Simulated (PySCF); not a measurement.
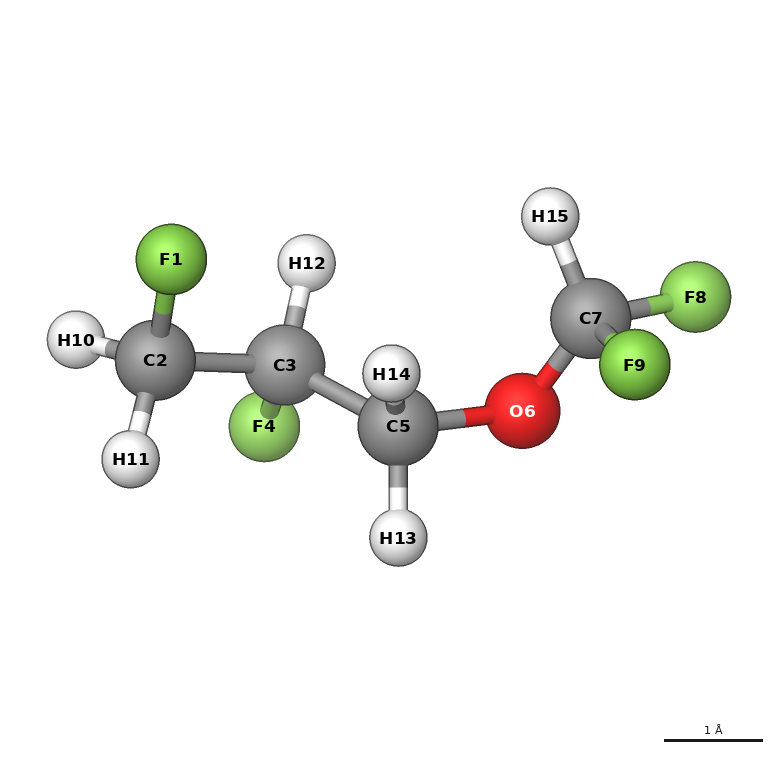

Numbered structure. Geometry: a frame of a GFN2-xTB molecular-dynamics simulation, not a minimum.

List the bonds and their lengths.

```
  bond  length (Å)   order
 F1–C2       1.411  single
 C2–C3       1.552  single
C2–H10       1.122  single
C2–H11       1.120  single
 C3–F4       1.393  single
 C3–C5       1.538  single
C3–H12       1.121  single
 C5–O6       1.449  single
C5–H13       1.145  single
C5–H14       1.086  single
 O6–C7       1.280  single
 C7–F8       1.346  single
 C7–F9       1.410  single
C7–H15       1.136  single
```

The PBE0/pcSseg-1 NMR shielding run behind this (15 atoms in its input) took 66 s (wall time) on one thread (processor not recorded).
